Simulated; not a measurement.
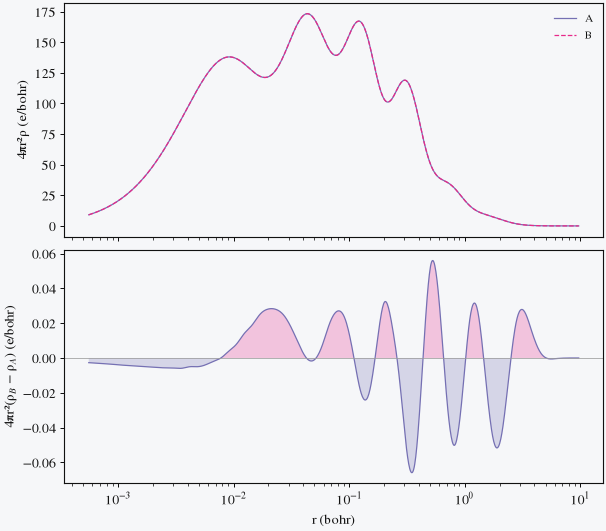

The Th²⁺ ion in [Rn] 5f1 6d1 (open shells shared over both j by 2j + 1) was computed by two methods: BLYP; RPBE. Both runs are Dirac and spherical. Computed with the in-house radial solver.

The plot shows both radial densities and the radial density of run B less that of run A; on the logarithmic r axis, areas aren't charges.

A is RPBE and B is BLYP.

Question: How do the two densities differ?

Answer: B holds 0.054 electrons more than A where the difference is positive (most at r = 0.53 bohr) and as many fewer where it is negative (most at r = 0.35 bohr), out of 88 electrons.

Timing: two timed runs behind this took 0.22 s of wall time each, on one thread (processor not recorded).
